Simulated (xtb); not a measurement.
## Frequency calculation of BHS

- system: BHS (hydrogen boron sulfide)
- method: GFN2-xTB (xtb 6.7.1 later snapshot)

The geometry was optimised with GFN2-xTB.

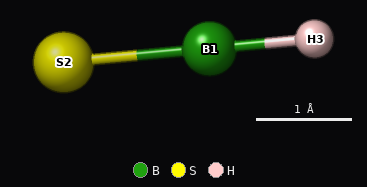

Figure 1. The structure (ball-and-stick view, seen at a tilt; atoms are numbered from 1 in the order of the input). Bond lengths as drawn: B–H 1.14 Å and B–S 1.59 Å.

Key numbers:

- outcome: converged
- electrons treated: 10
- total energy: −4.995010 hartree
- dispersion energy: −0.000934 hartree
- basis functions: 15
- HOMO: −11.48 eV
- LUMO: −6.70 eV
- zero-point energy: 0.012134 hartree
- dipole moment: 2.51 D
- wavenumbers, lowest and highest: 579 and 2875 cm⁻¹
- hardware: 1 thread of Arm Neoverse V1, 24 GiB of memory available, shared host
- peak memory: 0.074 GiB

Settings noted for this run: method = gfn2-xtb; task = frequencies; x = {"hess_step": 0.005}; geo = {"prev": "A"}.

The input (geom.xyz):
```
3
hydrogen boron sulfide
B     -0.040933    -0.015584     0.142542
S      0.395379     0.146331    -1.380011
H     -0.354457    -0.130747     1.237459
```

File detailed.inp:
```
$hess
   step=0.005
$end
```

Run as:
```bash
xtb geom.xyz -I detailed.inp --hess > run.log
```

The program's output:
```
* xtb version 6.7.1
   ID    Z sym.   atoms
    1    5 B      1
    2   16 S      2
    3    1 H      3

           -------------------------------------------------
          |                Calculation Setup                |
           -------------------------------------------------

          program call               : xtb geom.xyz -I detailed.inp --hess
          coordinate file            : geom.xyz
          omp threads                :                     1

           -------------------------------------------------
          |                 G F N 2 - x T B                 |
           -------------------------------------------------

      * Hamiltonian:
        H0-scaling (s, p, d)           1.850000    2.230000    2.230000
        zeta-weighting                 0.500000
      * Dispersion:
        s8                             2.700000
        a1                             0.520000
        a2                             5.000000
        s9                             5.000000
      * Repulsion:
        kExp                           1.500000    1.000000
        rExp                           1.000000
      * Coulomb:
        alpha                          2.000000
        third order                    shell-resolved
        anisotropic                    true
        a3                             3.000000
        a5                             4.000000
        cn-shift                       1.200000
        cn-exp                         4.000000
        max-rad                        5.000000

          ...................................................
          :                      SETUP                      :
          :.................................................:
          :  # basis functions                  15          :
          :  # atomic orbitals                  14          :
          :  # shells                            6          :
          :  # electrons                        10          :
          :  max. iterations                   250          :
          :  Hamiltonian                  GFN2-xTB          :
          :  restarted?                      false          :
          :  GBSA solvation                  false          :
          :  PC potential                    false          :
          :  electronic temp.          300.0000000     K    :
          :  accuracy                    1.0000000          :
          :  -> integral cutoff          0.2500000E+02      :
          :  -> integral neglect         0.1000000E-07      :
          :  -> SCF convergence          0.1000000E-05 Eh   :
          :  -> wf. convergence          0.1000000E-03 e    :
          :  Broyden damping             0.4000000          :
          :  net charge                          0          :
          :  unpaired electrons                  0          :
          ...................................................

 iter      E             dE          RMSdq      gap      omega  full diag
   1     -4.9154362 -0.491544E+01  0.140E+01    5.49       0.0  T
   2     -4.8172629  0.981733E-01  0.141E+01    4.26       1.0  T
   3     -5.0025817 -0.185319E+00  0.723E+00    5.17       1.0  T
   4     -5.0501148 -0.475331E-01  0.288E+00    4.81       1.0  T
   5     -4.9718121  0.783027E-01  0.474E+00    5.41       1.0  T
   6     -5.0515908 -0.797787E-01  0.612E-01    4.78       1.0  T
   7     -5.0509000  0.690806E-03  0.633E-01    4.73       1.0  T
   8     -5.0516665 -0.766562E-03  0.808E-02    4.77       1.0  T
   9     -5.0516386  0.279361E-04  0.105E-01    4.78       1.0  T
  10     -5.0516641 -0.254858E-04  0.314E-02    4.77       1.8  T
  11     -5.0516669 -0.277599E-05  0.528E-03    4.77      10.9  T
  12     -5.0516669 -0.914754E-08  0.911E-04    4.77      63.4  T
  13     -5.0516669 -0.743555E-09  0.401E-04    4.77     143.9  T

   *** convergence criteria satisfied after 13 iterations ***

         #    Occupation            Energy/Eh            Energy/eV
      -------------------------------------------------------------
         1        2.0000           -0.7074271             -19.2501
         2        2.0000           -0.5150438             -14.0151
         3        2.0000           -0.4520599             -12.3012
         4        2.0000           -0.4217170             -11.4755
         5        2.0000           -0.4217170             -11.4755 (HOMO)
         6                         -0.2463583              -6.7038 (LUMO)
         7                         -0.2463582              -6.7037
         8                         -0.0615828              -1.6758
         9                         -0.0036144              -0.0984
        10                         -0.0036144              -0.0984
       ...                                ...                  ...
        14                          1.2326655              33.5425
      -------------------------------------------------------------
                  HL-Gap            0.1753587 Eh            4.7718 eV
             Fermi-level           -0.3340376 Eh           -9.0896 eV

 SCC (total)                   0 d,  0 h,  0 min,  0.002 sec
 SCC setup                      ...        0 min,  0.000 sec (  3.592%)
 Dispersion                     ...        0 min,  0.000 sec (  1.143%)
 classical contributions        ...        0 min,  0.000 sec (  0.290%)
 integral evaluation            ...        0 min,  0.000 sec ( 11.211%)
 iterations                     ...        0 min,  0.001 sec ( 68.568%)
 molecular gradient             ...        0 min,  0.000 sec ( 11.735%)
 printout                       ...        0 min,  0.000 sec (  2.752%)

         :::::::::::::::::::::::::::::::::::::::::::::::::::::
         ::                     SUMMARY                     ::
         :::::::::::::::::::::::::::::::::::::::::::::::::::::
         :: total energy              -4.995009853434 Eh    ::
         :: gradient norm              0.000061018338 Eh/a0 ::
         :: HOMO-LUMO gap              4.771752618348 eV    ::
         ::.................................................::
         :: SCC energy                -5.051666866314 Eh    ::
         :: -> isotropic ES            0.021543755457 Eh    ::
         :: -> anisotropic ES          0.000998002449 Eh    ::
         :: -> anisotropic XC          0.001458979518 Eh    ::
         :: -> dispersion             -0.000933976481 Eh    ::
         :: repulsion energy           0.056657012880 Eh    ::
         :: add. restraining           0.000000000000 Eh    ::
         :: total charge              -0.000000000000 e     ::
         :::::::::::::::::::::::::::::::::::::::::::::::::::::

           -------------------------------------------------
          |                Numerical Hessian                |
           -------------------------------------------------
step length          :   0.00500
SCC accuracy         :   0.30000
Hessian scale factor :   1.00000
frozen atoms in %    :   0.00000    0
RMS gradient         :   0.00006
estimated CPU  time      0.00 min

writing file <hessian>, containing the non-mass-weighted Hessian matrix in atomic units (Eₕ/Bohr²).

 vibrational frequencies (cm⁻¹)
eigval :        0.00     0.00     0.00     0.00     0.00   579.02
eigval :      579.06  1293.50  2874.62
           -------------------------------------------------
          |                Property Printout                |
           -------------------------------------------------

    * Orbital Energies and Occupations

         #    Occupation            Energy/Eh            Energy/eV
      -------------------------------------------------------------
         1        2.0000           -0.7074266             -19.2501
         2        2.0000           -0.5150439             -14.0151
         3        2.0000           -0.4520599             -12.3012
         4        2.0000           -0.4217166             -11.4755
Molecule has the following symmetry elements: (Cinf) (sigma)
It seems to be the Cinfv point group
         5        2.0000           -0.4217166             -11.4755 (HOMO)
         6                         -0.2463584              -6.7038 (LUMO)
         7                         -0.2463583              -6.7038
         8                         -0.0615824              -1.6757
         9                         -0.0036138              -0.0983
        10                         -0.0036138              -0.0983
        11                          0.0773538               2.1049
        12                          0.0773540               2.1049
        13                          0.2985410               8.1237
        14                          1.2326658              33.5425
      -------------------------------------------------------------
                  HL-Gap            0.1753582 Eh            4.7717 eV
             Fermi-level           -0.3340375 Eh           -9.0896 eV

     #   Z          covCN         q      C6AA      α(0)
     1   5          1.849     0.277    35.721    12.588
     2  16          0.903    -0.226   148.704    20.626
     3   1          0.946    -0.050     4.095     3.163

 Mol. C6AA /au·bohr⁶  :        405.719880
 Mol. C8AA /au·bohr⁸  :      16850.468635
 Mol. α(0) /au        :         36.377466

Wiberg/Mayer (AO) data.
largest (>0.10) Wiberg bond orders for each atom

 ---------------------------------------------------------------------------
     #   Z sym  total        # sym  WBO       # sym  WBO       # sym  WBO
 ---------------------------------------------------------------------------
     1   5      3.440 --     2      2.453     3      0.988
     2  16      2.463 --     1      2.453
     3   1      0.997 --     1      0.988
 ---------------------------------------------------------------------------

Topologies differ in total number of bonds
Writing topology from bond orders to xtbtopo.mol

molecular dipole:
                 x           y           z       tot (Debye)
 q only:       -0.157      -0.058       0.547
   full:       -0.270      -0.101       0.943       2.505
molecular quadrupole (traceless):
                xx          xy          yy          xz          yz          zz
 q only:        0.760      -0.082       0.951       0.771       0.285      -1.711
  q+dip:        0.792      -0.085       0.991       0.804       0.298      -1.783
   full:        1.547      -0.166       1.935       1.569       0.581      -3.481

           -------------------------------------------------
          |               Frequency Printout                |
           -------------------------------------------------
 vibrational frequencies (cm⁻¹)
eigval :        0.00     0.00     0.00     0.00     0.00   579.02
eigval :      579.06  1293.50  2874.62
 reduced masses (amu)
    1:     17.29    2:     16.76    3:     14.63    4:      3.71    5:      3.73    6:      1.27
    7:      1.27    8:      6.26    9:      1.13
 IR intensities (km·mol⁻¹)
    1:      0.05    2:      0.03    3:      0.00    4:     10.22    5:     10.24    6:     40.43
    7:     40.43    8:     13.80    9:     52.98
 Raman intensities (Ä⁴*amu⁻¹)
    1:      0.00    2:      0.00    3:      0.00    4:      0.00    5:      0.00    6:      0.00
    7:      0.00    8:      0.00    9:      0.00
 output can be read by thermo (or use thermo option).
 writing <g98.out> molden fake output.
 recommended (thermochemical) frequency scaling factor: 1.0
           -------------------------------------------------
          |             Thermodynamic Functions             |
           -------------------------------------------------

cin symmetry found (for desy threshold:  0.10E+00) used in thermo

          ...................................................
          :                      SETUP                      :
          :.................................................:
          :  # frequencies                           4      :
          :  # imaginary freq.                       0      :
          :  linear?                              true      :
          :  only rotor calc.                    false      :
          :  symmetry                              cin      :
          :  rotational number                       1      :
          :  scaling factor                  1.0000000      :
          :  rotor cutoff                   50.0000000 cm⁻¹ :
          :  imag. cutoff                  -20.0000000 cm⁻¹ :
          :.................................................:

    mode    ω/cm⁻¹     T·S(HO)/kcal·mol⁻¹    T·S(FR)/kcal·mol⁻¹   T·S(vib)
   ------------------------------------------------------------------------
   ------------------------------------------------------------------------

   temp. (K)  partition function   enthalpy   heat capacity  entropy
                                   cal/mol     cal/K/mol   cal/K/mol   J/K/mol
 298.15  VIB   1.14                  222.917      2.305      1.002
         ROT   318.                  592.485      1.987     13.437
         INT   361.                  815.402      4.292     14.440
         TR   0.889E+25             1481.212      4.968     37.263
         TOT                        2296.6143     9.2600    51.7026   216.3236

       T/K    H(0)-H(T)+PV         H(T)/Eh          T*S/Eh         G(T)/Eh
   ------------------------------------------------------------------------
    298.15    0.365989E-02    0.157939E-01    0.245656E-01   -0.877170E-02
   ------------------------------------------------------------------------

         :::::::::::::::::::::::::::::::::::::::::::::::::::::
         ::                  THERMODYNAMIC                  ::
         :::::::::::::::::::::::::::::::::::::::::::::::::::::
         :: total free energy          -5.003781557943 Eh   ::
         ::.................................................::
         :: total energy               -4.995009853471 Eh   ::
         :: zero point energy           0.012133977018 Eh   ::
         :: G(RRHO) w/o ZPVE           -0.020905681490 Eh   ::
         :: G(RRHO) contrib.           -0.008771704472 Eh   ::
         :::::::::::::::::::::::::::::::::::::::::::::::::::::

           -------------------------------------------------
          | TOTAL ENERGY               -4.995009853471 Eh   |
          | TOTAL ENTHALPY             -4.979215988544 Eh   |
          | TOTAL FREE ENERGY          -5.003781557943 Eh   |
          | GRADIENT NORM               0.000061567448 Eh/α |
          | HOMO-LUMO GAP               4.771740289785 eV   |
           -------------------------------------------------

------------------------------------------------------------------------
------------------------------------------------------------------------
 total:
 *  cpu-time:     0 d,  0 h,  0 min,  0.023 sec
 * ratio c/w:     1.000 speedup
 SCF:
 *  cpu-time:     0 d,  0 h,  0 min,  0.002 sec
 * ratio c/w:     0.999 speedup
 analytical hessian:
 *  cpu-time:     0 d,  0 h,  0 min,  0.013 sec
 * ratio c/w:     0.999 speedup
```

File vibspectrum:
```
$vibrational spectrum
#  mode     symmetry     wave number   IR intensity    selection rules
#                         cm**(-1)      (km*mol⁻¹)        IR
     1                       0.00         0.00000          -
     2                       0.00         0.00000          -
     3                       0.00         0.00000          -
     4                       0.00         0.00000          -
     5                       0.00         0.00000          -
     6        a            579.02        40.43072         YES
     7        a            579.06        40.43231         YES
     8        a           1293.50        13.80021         YES
     9        a           2874.62        52.97885         YES
$end
```

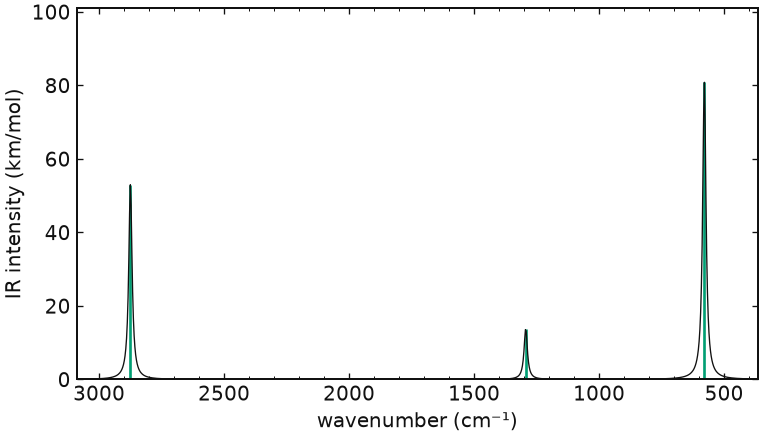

Figure 2. Harmonic infrared spectrum, unscaled: sticks (degenerate modes added up, dark ones marked on the axis) with a Lorentzian envelope of 16 cm⁻¹ full width, scaled to the tallest stick. 4 modes from 579 to 2875 cm⁻¹, none imaginary. The strongest line is at 579 cm⁻¹ (81 km/mol). All modes, in cm⁻¹ (km/mol): 579 (40), 579 (40), 1294 (13.8), 2875 (53).

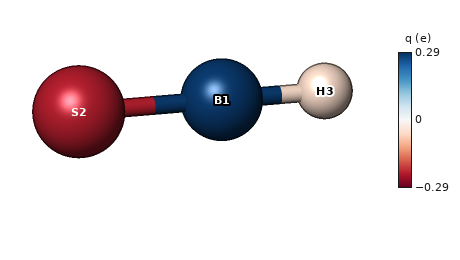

Figure 3. Mulliken charges, as the colour of each atom (ball-and-stick view, seen at a tilt; atoms are numbered from 1 in the order of the input). By element: B +0.28, S −0.23 and H −0.05 e.
